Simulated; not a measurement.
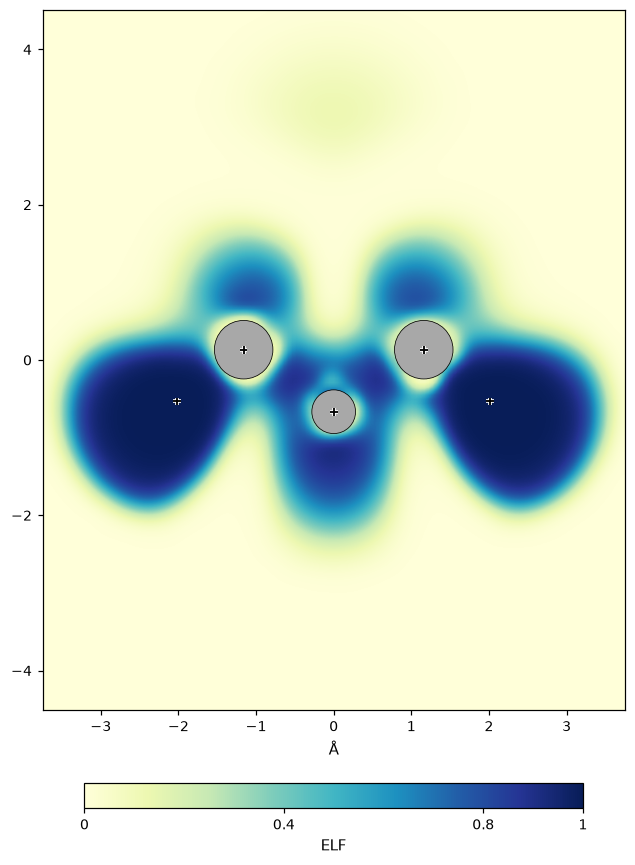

The ELF on a plane through atoms (crosses mark nuclei in the plane; grey discs cover the cores).

Theory: RKS PBE0-D4/def2-TZVPPD.

Candidates:
A. N₂···CH₆Si (SMILES N#N.C[SiH3])
B. NH₄···CH₅N (SMILES [NH4+].CN) (charge +1)
C. Cl···C₂H₆O (SMILES [Cl-].COC) (charge −1)

Which system is this?

Answer. Candidate C: Cl···C₂H₆O on the plane of atoms C2, O3 and C4, which holds C, O and H. C–O (1.41 Å): the ELF peaks at about 0.90 between the atoms (a shared but strongly polarised pair). C–H (1.09 Å): the ELF climbs to about 1 towards the hydrogen, as it does in any bond to H; a covalent bond by its length.

Run times: 3 timed runs behind this (PBE0-D4/def2-TZVPPD) took 1.9 to 3 s of wall time each, on 4 threads of Arm Neoverse V1 or Arm Neoverse V2. Shared hosts; development build.
